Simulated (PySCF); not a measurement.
## A study: CH₂KO₂, charge +1, SMILES `[K+].OC=O`

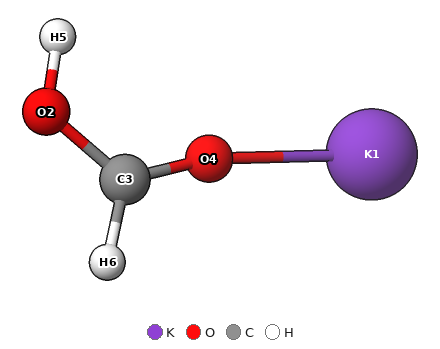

The molecule, with its atoms numbered as below. The pair's geometry is semi-empirical, so its contact may be too short or too long.

Cartesian coordinates (Å):

```
K1      -1.8905   -0.0682    0.0000
O2       2.5178   -0.3317    0.0000
C3       1.5003    0.4565    0.0000
O4       0.3333    0.1226    0.0000
H5       2.2974   -1.2830    0.0000
H6       1.8116    1.5128    0.0000
```

Part 1: Bonding charge

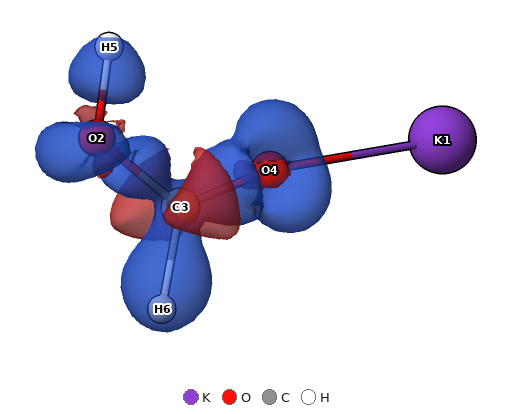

Deformation density (molecule less spherical, spin-averaged free atoms at the same positions), surfaces at ±0.15 e/Å³; blue: gain, red: loss.

PySCF calculation, r2SCAN/def2-TZVP, gas phase; geometry: GFN2-xTB.

Question: Describe the bonding that the map shows.

Answer: C3–H6: +0.82 e/Å³ at the bond critical point (bond length 1.10 Å, Mayer order 0.9). O2–H5: +0.71 e/Å³ at the bond critical point (bond length 0.98 Å, Mayer order 0.8). C3–O4: +0.64 e/Å³ at the bond critical point (bond length 1.21 Å, Mayer order 1.7). O2–C3: +0.36 e/Å³ at the bond critical point (bond length 1.29 Å, Mayer order 1.4). K1–O4: −0.02 e/Å³ at the bond critical point (bond length 2.23 Å, Mayer order 0.1). In all, 1.1 electrons gather in the regions of gain relative to the promolecule of neutral atoms (the regions of loss give up this much and the cation's charge besides). A small or negative value marks a very polar bond, one between electron-rich atoms, whose free-atom densities already overlap strongly, a long bond to a heavier atom, or a closed-shell contact such as a hydrogen bond.

Question: Where do the Hirshfeld charges lie?

Answer: The highest Hirshfeld charge is on K1 (+0.82 e), the lowest on O4 (−0.29 e).

```json
{"atom": "K1", "charge (e)": "+0.82"}
{"atom": "O2", "charge (e)": "−0.09"}
{"atom": "C3", "charge (e)": "+0.23"}
{"atom": "O4", "charge (e)": "−0.29"}
{"atom": "H5", "charge (e)": "+0.23"}
{"atom": "H6", "charge (e)": "+0.10"}
```

Part 2: Bond critical points

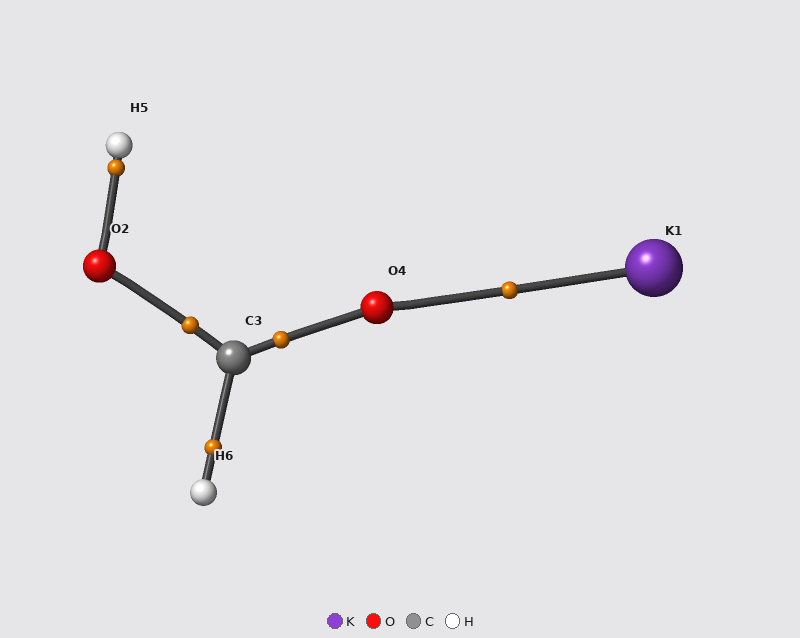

Molecular graph of the electron density (QTAIM): bond paths, bond critical points (orange), ring points (yellow, if any); weak paths are dashed.

Question: How many critical points of each kind are there, and does the count close?

Answer: 6 nuclei, 5 bond, 0 ring and 0 cage critical points: 6 − 5 + 0 − 0 = 1, as the Poincaré–Hopf relation requires.

Question: What does the calculation give at each kind of bond critical point?

Answer:
```
 bond  length (Å)  ρ (a.u.)  ∇²ρ (a.u.)     ε  H (a.u.)
C3–O4       1.214     0.417       −0.15  0.07    −0.751
O2–C3       1.287     0.345       −0.36  0.02    −0.580
O2–H5       0.976     0.341       −2.36  0.01    −0.648
C3–H6       1.101     0.289       −1.08  0.03    −0.294
K1–O4       2.232     0.046       +0.28  0.06    +0.006
```

Question: What kind of interaction is C3–H6?

Answer: Shared-shell (covalent): ρ = 0.289, ∇²ρ = −1.08, H = −0.294 a.u.

Part 3: Electrostatic potential

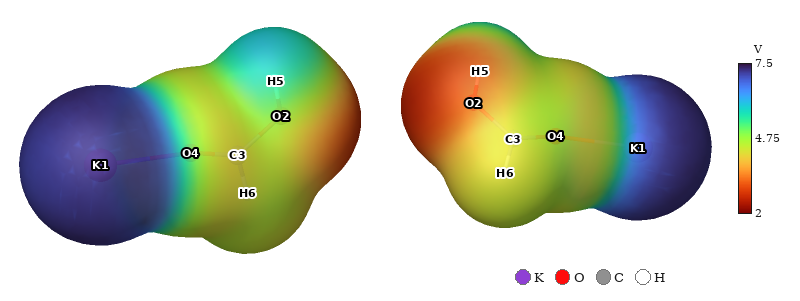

Electrostatic potential on the surface of electron density 0.001 a.u. (back view left, front view right).

Question: Where are the extremes of the potential on the surface?

Answer: Highest: 7.31 V, 1.7 Å from K1. Further maxima include 6.01 V, 1.2 Å from H5; 4.58 V, 1.4 Å from H6. Lowest: 2.48 V, 1.8 Å from O2. Further minima include 4.17 V, off the molecular plane, over O4 (1.8 Å), and at like points elsewhere; 7.11 V, 1.8 Å from K1. The surface is sampled at points, so like sites can differ by a few per cent and only the strongest of them is named.

The PySCF run behind this (6 atoms in its input) took 16 s of wall time on one thread of Intel Xeon Platinum 8559C (Emerald Rapids). The host was shared with other jobs, which can slow a run.
